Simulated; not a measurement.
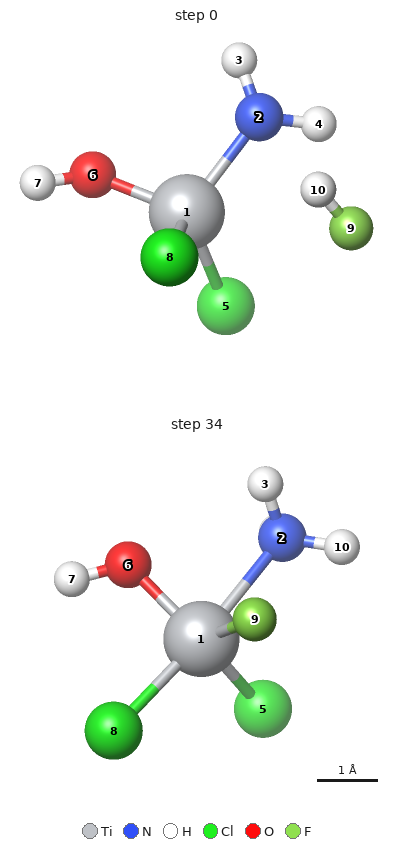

The structure of TiNH$_{4}$OCl$_{2}$F before (top) and after (bottom) a relaxation, at one scale.

Style: ball-and-stick. Shown from a free direction.

The run was meant to prepare an end point of a later path (reaction) calculation, from a guessed geometry; whether the relaxed structure still is that end point isn't judged here.

Theory: RKS PBE-D4/def2-SVP. Set-up: no spin polarisation; force threshold 0.03 eV/Å; at most 50 steps.

Q: What changed between the two?

A: Over 30 accepted moves (34 points after the start) the energy falls by 1.851 eV. The largest force component goes from 2 to 0.027 eV/Å. The line search rejected the trial steps at points 2, 6, 29, 31 of the run, counted from 0. The forces were under the threshold at step 28 (counted from 0), but the run went on from there. The largest moves after the best rigid fit, 1.85 Å, are those of F9 and H10. By element the largest moves are F 1.85 Å, H 1.84 Å, Cl 1.60 Å, O 0.91 Å, Ti 0.73 Å, N 0.46 Å. Near-neighbour distances that change, for instance: F9–H10 0.934 → 2.788 Å, Ti1–F9 3.027 → 1.765 Å, N2–H10 2.258 → 1.029 Å, Ti1–N2 1.997 → 2.298 Å. New bonds form, among them: N2–H10 (2.26 → 1.03 Å), Ti1–F9 (3.03 → 1.76 Å). Bonds break, among them: F9–H10 (0.93 → 2.79 Å). Bond angles that change, for instance: N2–Ti1–Cl8 110.3° → 175.1°, N2–Ti1–Cl5 112.9° → 82.6°, N2–Ti1–O6 105.0° → 78.7°.

Cost: the PBE-D4/def2-SVP relaxation behind this (10 atoms in its input) took 83 s (wall time) on 4 threads of Arm Neoverse V2, with a peak memory of 0.22 GiB. The command was `dft run input.yaml --threads 4 --pin off --max-ram 5120MiB --backend cpu --events-out ev --progress --plain --runs-dir out`. The host was shared, so the time is rough. The program was a development build.
